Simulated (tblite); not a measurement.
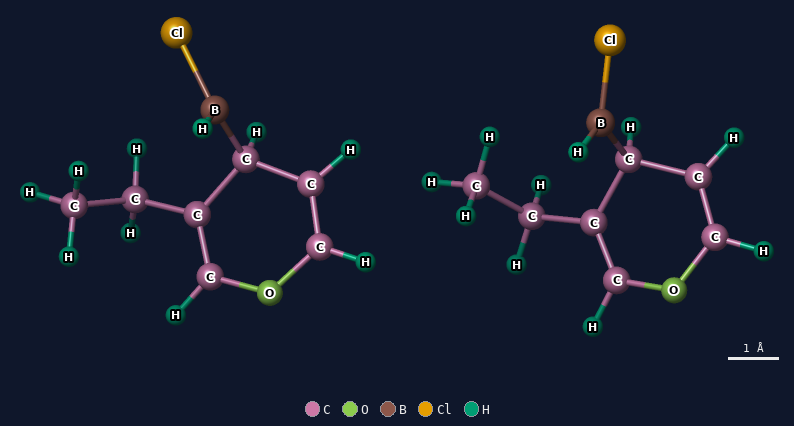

Two geometries of C₇H₁₀BClO, drawn at one scale. One is the start of a relaxation, the other its converged end. Style: ball-and-stick. Shown at a tilt.

Computed with tblite, GFN2-xTB geometry optimisation, gas phase. 

> Which of the two is the end point?

The right one is the relaxed one. After 140 geometry steps the energy has fallen by 61.3 kJ/mol. The atom that moves furthest after the best rigid fit is the Cl atom (1.25 Å). By element the largest moves are Cl 1.25 Å, H 1.00 Å, C 0.44 Å, B 0.43 Å, O 0.17 Å. Near-neighbour distances that change, for instance: B–Cl 1.843 → 1.694 Å, C–O 1.394 → 1.360 Å, C–H 1.116 → 1.093 Å, C–C 1.346 → 1.326 Å. Among the angles between lasting bonds that change: O–C–H 120.0° → 111.3°, O–C–H 118.9° → 110.8°, C–O–C 122.6° → 115.0°. Among other motions, torsion angles change about C–C by about 40°. Cost: 1.1 s on 1 thread of Arm Neoverse V2 (shared host).
